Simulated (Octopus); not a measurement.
# CHCl2F (dichlorofluoromethane) at SVWN5 (scalar, in the pseudopotentials, pseudodojo_pbe potentials, pseudopotentials pseudodojo_pbe, grid spacing 0.15 angstrom)

What is the energy change on altering one bond length of CHCl2F (dichlorofluoromethane) at SVWN5 (scalar, in the pseudopotentials, pseudodojo_pbe potentials, pseudopotentials pseudodojo_pbe, grid spacing 0.15 angstrom)? 

The calculation is run with Octopus 16.4.

4 further runs of the same task are left out: 2 that didn't finish, 2 set aside as unsound or not needed.

### Step 1. Starting point

The species is CHCl2F (5 atoms), meant as a singlet with charge 0. SMILES: `FC(Cl)Cl`. Geometry: relaxed at PBE0-D4/def2-TZVP.

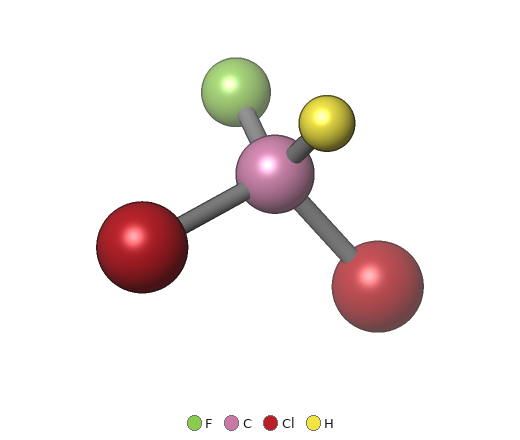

The structure, seen from a chosen angle (fluorine green, carbon pink, chlorine red, hydrogen yellow).

### Step 2. Energy and forces at SVWN5 (scalar, in the pseudopotentials, pseudodojo_pbe potentials, pseudopotentials pseudodojo_pbe, grid spacing 0.15 angstrom)

geometry.xyz

```xyz
5

F     -0.600580     0.147240     1.238720
C     -0.003580     0.114140     0.039020
Cl     1.449920    -0.872060     0.135220
Cl    -1.130380    -0.510460    -1.158780
H      0.284620     1.121140    -0.254180
```

The run is started by

```
OMP_NUM_THREADS=1 octopus > gs.log
```

The program printed:

```text
Version                : 16.4
[... 85 lines left out ...]
** Warning:
[... 91 lines left out ...]
Converged eigenvectors: 0
#  State  Eigenvalue [eV]  Occupation    Error
[... 9 lines left out ...]
Converged eigenvectors: 0
#  State  Eigenvalue [eV]  Occupation    Error
[... 46 lines left out ...]
Converged eigenvectors: 0
#  State  Eigenvalue [eV]  Occupation    Error
[... 9 lines left out ...]
Converged eigenvectors: 0
#  State  Eigenvalue [eV]  Occupation    Error
[... 6 lines left out ...]
Info: SCF converged in   16 iterations
[... 1 line left out ...]
**   Some of the states are not fully converged!
[... 1 line left out ...]
Octopus emitted 3 warnings.
```

Run time: 44 s. Hardware: 1 thread of Arm Neoverse V2, shared host; peak memory 0.24 GiB.

### Step 3. The distorted shape

geometry.xyz

```xyz
5

F     -0.839393     0.160481     1.718626
C      0.056123     0.110830    -0.080957
Cl     1.509623    -0.875370     0.015243
Cl    -1.070677    -0.513770    -1.278757
H      0.344323     1.117830    -0.374157
```

The run is started by

```
OMP_NUM_THREADS=1 octopus > gs.log
```

The program printed:

```text
Version                : 16.4
[... 85 lines left out ...]
** Warning:
[... 91 lines left out ...]
Converged eigenvectors: 0
#  State  Eigenvalue [eV]  Occupation    Error
[... 9 lines left out ...]
Converged eigenvectors: 0
#  State  Eigenvalue [eV]  Occupation    Error
[... 52 lines left out ...]
Converged eigenvectors: 0
#  State  Eigenvalue [eV]  Occupation    Error
[... 9 lines left out ...]
Converged eigenvectors: 0
#  State  Eigenvalue [eV]  Occupation    Error
[... 6 lines left out ...]
Info: SCF converged in   18 iterations
[... 1 line left out ...]
**   Some of the states are not fully converged!
[... 1 line left out ...]
Octopus emitted 3 warnings.
```

Run time: 62 s. Hardware: 1 thread of Arm Neoverse V2, shared host; peak memory 0.25 GiB.

### Step 4. Summary of results

At SVWN5 (scalar, in the pseudopotentials, pseudodojo_pbe potentials, pseudopotentials pseudodojo_pbe, grid spacing 0.15 angstrom):

| quantity | value |
| --- | --- |
| first shape: total energy | -63.81780 Eh |
| first shape: dipole moment | 1.18 D |
| first shape: HOMO energy | -7.85 eV |
| distorted shape: total energy | -63.72726 Eh |
| distorted shape: dipole moment | 3.80 D |
| distorted shape: HOMO energy | -7.84 eV |
| distorted shape: largest force on an atom | 3.944 eV/Å |
| energy change with the F1–C2 bond stretched from 1.340 to 2.011 Å | 2.464 eV |

One bond (distorted shape) is far stretched, which a spin-restricted single reference describes badly; a broken-symmetry solution may lie lower. With the F1–C2 bond stretched from 1.340 to 2.011 Å the energy rises by 2.46 eV (238 kJ/mol). The first shape isn't relaxed at this level, so the change isn't measured from a minimum. A restricted reference can't describe the breaking bond well at this length.
